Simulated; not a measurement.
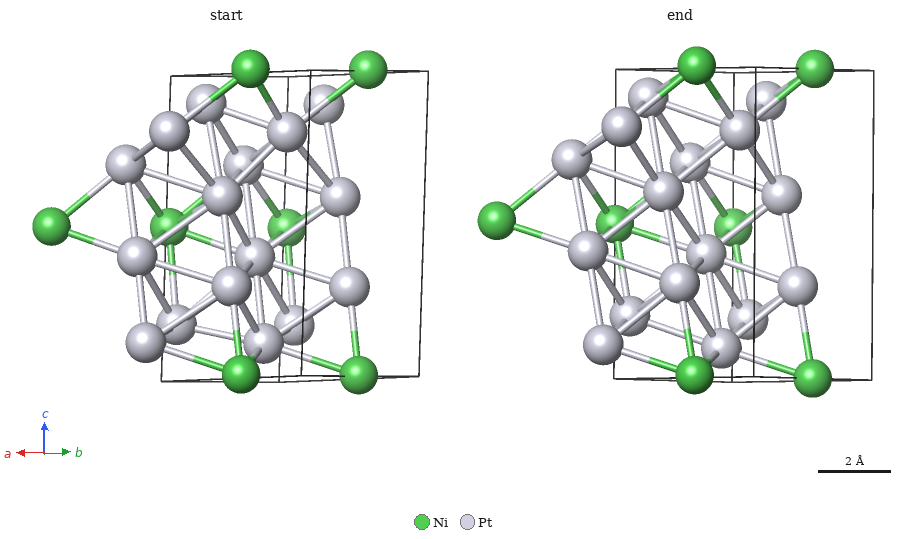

The structure of a crystal of NiPt$_{4}$ (a generated structure, set up in P1) (coarse preliminary run) before (left) and after (right) a relaxation, at one scale.

A ball-and-stick model of the cell of the calculation, repeated 2 × 1 × 1 with one cell outlined, seen from a free direction.

Method: DFT PBE, scalar-relativistic, plane waves, PAW. Settings: plane-wave cutoff 420 eV; k-point mesh 6 × 6 × 4; occupations gaussian; smearing width 0.2 eV; collinear spin; cell and atoms relaxed; force threshold 0.025 eV/Å; at most 60 steps.

Q: Summarise the run.

A: The run was cut off at its time limit before the relaxation converged, so the last structure is only a point on the way. The atom that moves furthest relative to the cell is a Pt atom (0.23 Å along [−2 1 −1]). By element the largest moves are Pt 0.23 Å, Ni 0.12 Å. The drawn cell changes as follows: a 3.870 → 3.900 Å (+0.8 %), b 4.767 → 4.775 Å (+0.2 %), c 8.609 → 8.720 Å (+1.3 %), α 87.5° → 90.0°, β 92.1° → 89.9°, γ 114.7° → 114.1°; the volume changes by +2.9 %. Some distances before and after: Pt–Pt 2.482 → 2.783 Å, Pt–Pt 2.984 → 2.724 Å, Pt–Pt 2.548 → 2.802 Å, Pt–Pt 2.963 → 2.720 Å. Within 0.06 Å the space group is P1 at the start and I4/m at the end; at a tighter tolerance small leftover displacements or strains of the cell lower it. Over 2 geometry steps the energy falls by 1.707 eV per cell of the calculation. Largest force component: 3.5 eV/Å at the start, 0.027 eV/Å at the end. The pressure goes from 14.91 to 0.05 GPa. Cost: 9.1 min on 4 threads of Arm Neoverse V1, with other jobs on the host, peak memory 1.9 GiB.
